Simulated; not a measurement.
A series of calculations on CO

## 1. Relaxation

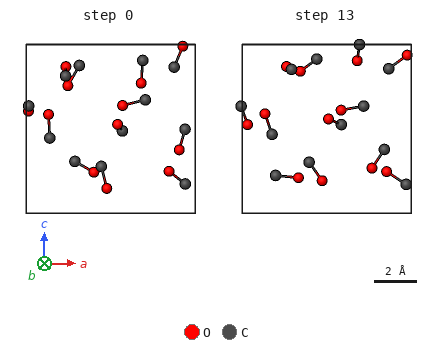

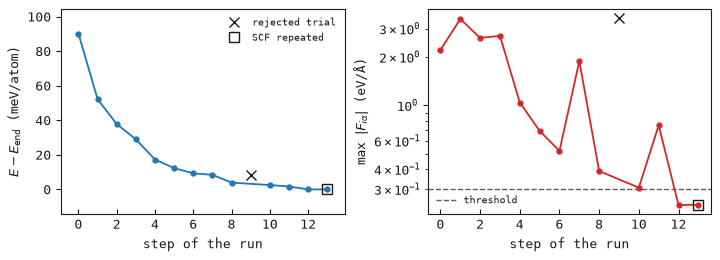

First and last geometry of a relaxation of an amorphous cell of composition CO, with the history of the run. A ball-and-stick model of the cell of the calculation, seen along the b axis.

The cell holds 12 CO. The run prepares the start of a later molecular dynamics calculation, from a guessed geometry.

The calculation used DFT PBE-D3(BJ), scalar-relativistic, plane waves, PAW. (plane-wave cutoff 420 eV; k-point mesh 1 × 1 × 1; occupations fermi dirac; smearing width 0.05 eV; no spin polarisation; atoms relaxed in a fixed cell; force threshold 0.3 eV/Å; at most 15 steps)

Q: What do the curves and the structures tell?

A: It converged. An O atom moves most: 1.49 Å along [−3 1 −2]. By element the largest moves are O 1.49 Å, C 1.29 Å. The cell stays as it was. Among the contacts that change: C–O 1.150 → 1.135 Å. The energy falls by 90.2 meV per atom in 11 accepted moves (13 points after the start). Largest force component: 2.2 eV/Å at the start, 0.24 eV/Å at the end. The line search rejected the trial step at point 9 of the run, counted from 0. 1 step only repeated the SCF at the same geometry. Cost: 27 s on 1 thread of Intel(R) Xeon(R) 6975P-C (Granite Rapids), with other jobs on the host, peak memory 0.58 GiB.

Limits of the set-up: the program's low-accuracy preset was used; the periodic images lie only 8.2 Å apart, so the values are limited by the cell's size.

## 2. Dynamics

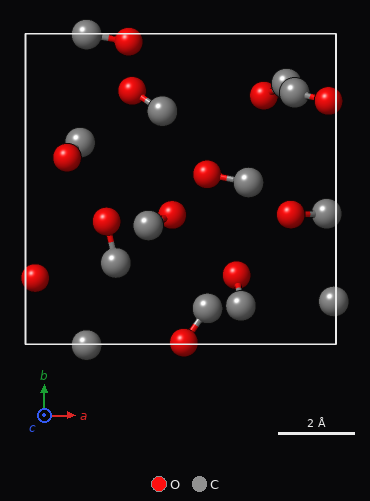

Starting frame of a dynamics run of a periodic cell with 12 CO at 1.002 g/cm³. Style: ball-and-stick. Shown: the simulation cell, along the c axis.

The calculation used an electronic-structure code, DFT PBE-D3(BJ), scalar-relativistic, plane waves, PAW.

The input:
```yaml
accuracy: low
crystal:
  lattice:
    - [8.22684, 0.0, 0.0]
    - [0.0, 8.22684, 0.0]
    - [0.0, 0.0, 8.22684]
  atoms:
    - { symbol: O, position: [0.51018247, 0.00572323, 0.55928776] }
    - { symbol: C, position: [0.58628198, 0.11594879, 0.52610136] }
    - { symbol: O, position: [0.76773435, 0.8013273, 0.26828519] }
    - { symbol: C, position: [0.84086753, 0.84004683, 0.37861928] }
    - { symbol: O, position: [0.33237546, 0.97505698, 0.21115284] }
    - { symbol: C, position: [0.19682736, 0.99786884, 0.22472226] }
    - { symbol: O, position: [0.4725363, 0.41714866, 0.19366102] }
    - { symbol: C, position: [0.39554184, 0.38300724, 0.30317827] }
    - { symbol: O, position: [0.34355006, 0.81683522, 0.84162201] }
    - { symbol: C, position: [0.44095672, 0.75113896, 0.9140699] }
    - { symbol: O, position: [0.58484752, 0.54779282, 0.61134135] }
    - { symbol: C, position: [0.7182054, 0.52151937, 0.63560073] }
    - { symbol: O, position: [0.67999677, 0.22289657, 0.90396376] }
    - { symbol: C, position: [0.69392343, 0.12440006, 0.99985518] }
    - { symbol: O, position: [0.97596056, 0.78429169, 0.93709945] }
    - { symbol: C, position: [0.86675953, 0.81058649, 0.85687559] }
    - { symbol: O, position: [0.03122113, 0.21388526, 0.52570916] }
    - { symbol: C, position: [-0.00705366, 0.13831504, 0.63483115] }
    - { symbol: O, position: [0.1339356, 0.6015053, 0.59010769] }
    - { symbol: C, position: [0.17595001, 0.6499157, 0.46793323] }
    - { symbol: O, position: [0.26121269, 0.39596519, 0.86978232] }
    - { symbol: C, position: [0.29096624, 0.2622739, 0.8526783] }
    - { symbol: O, position: [0.85425011, 0.41835606, 0.2474782] }
    - { symbol: C, position: [0.97000831, 0.42097191, 0.17189751] }
basis:
  ecutwfc: 420.0
kpoints:
  mp_grid: { grid: [1, 1, 1] }
hamiltonian:
  xc: pbe
  dispersion: d3bj
scf:
  occupations: { method: fermi_dirac, width: 0.05 }
  lower_state_search: "off"
md:
  timestep: 1
  n_steps: 280
  ensemble: nvt_langevin
  temperature: 250.0
  initial_velocities: maxwell_boltzmann
  seed: 621152
  friction: 0.02
```

Command:
```bash
dft run input.yaml --threads 1 --pin off --max-ram 3072MiB --backend cpu --events-out ev --progress --plain --runs-dir out
```

Q: Predict how the run goes.

A: The mean temperature in the second half is 230 K (standard deviation 31 K). The potential energy still changes at the end, so equilibrium isn't shown. The potential energy in the second half lies on average 19.2 meV per atom above the first frame. In the second half of the run the atoms are, in the root-mean-square, this far from where they began (common drift taken out): C 0.55 Å, O 0.49 Å. The heavy atoms stay within a fraction of a molecule's size of their starting places; so short a run doesn't tell a liquid from a solid.

Along the run (each row but the first and the last is the mean over the interval that it begins):

```
time (fs)  potential energy (meV/atom)  T (K)
      0.0                          0.0    240
     46.0                         14.9    235
     92.0                         19.0    223
    138.0                         24.3    233
    184.0                         18.0    224
    230.0                         15.9    225
    276.0                         18.0    288
```

The paths of the atoms:

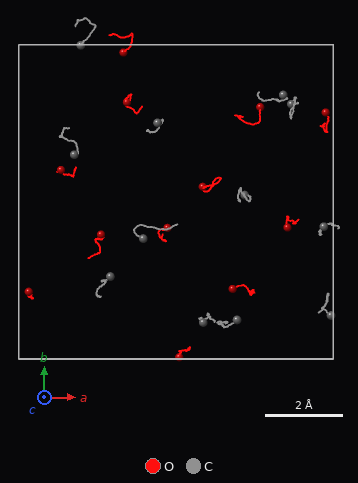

Limits of the set-up: the program's low-accuracy preset was used; the periodic images lie only 8.2 Å apart, so the values are limited by the cell's size.

Cost: 8.7 min on 1 thread of Intel(R) Xeon(R) 6975P-C (Granite Rapids), with other jobs on the host, peak memory 0.63 GiB.

## 3. Dynamics

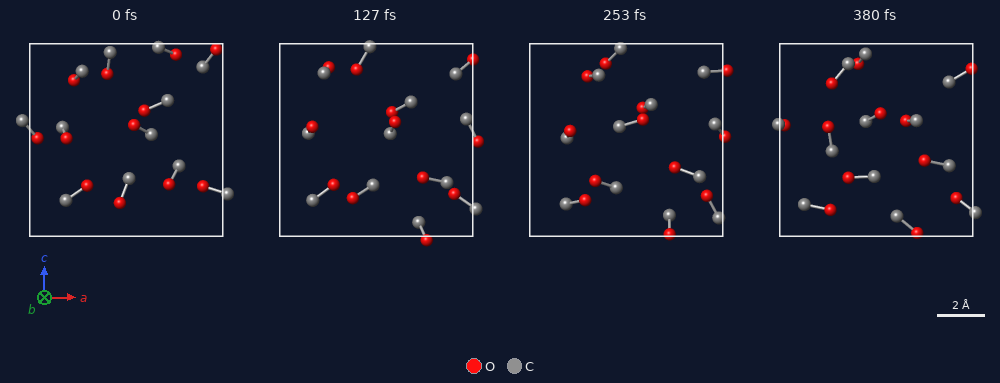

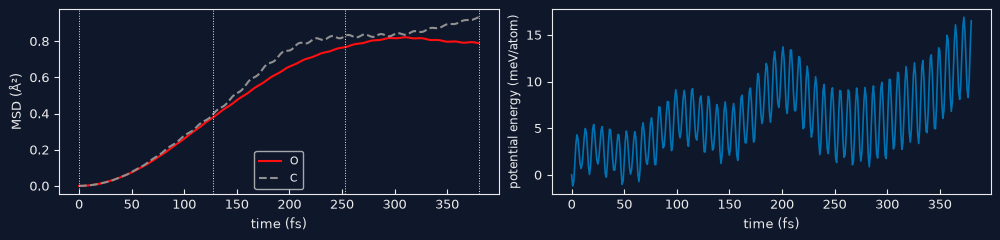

Molecular dynamics of a periodic cell with 12 CO at 1.002 g/cm³, 380 fs long. It starts from the last geometry of an earlier run, with fresh velocities. Frames and the history of the run. The picture is a ball-and-stick view of the simulation cell, seen along the b axis. Atoms that leave the cell re-enter on the other side.

The calculation used an electronic-structure code, DFT PBE-D3(BJ), scalar-relativistic, plane waves, PAW. Run with plane-wave cutoff 420 eV; k-point mesh 1 × 1 × 1; Fermi-Dirac smearing 0.05 eV; low-accuracy preset; Nosé-Hoover thermostat (NVT); set temperature 250 K; time step 1 fs; thermostat time 200.0 fs.

### Describe the run.

Over the second half the temperature averages 239 K (spread ±32 K). The potential energy in the second half lies on average 7.9 meV per atom above the first frame. Root-mean-square distances from the starting positions over the second half, with the common drift of all atoms taken out: C 0.92 Å, O 0.88 Å. The molecules turn and drift from their places.

Limits of the set-up: the program's low-accuracy preset was used; the periodic images lie only 8.2 Å apart, so the values are limited by the cell's size.
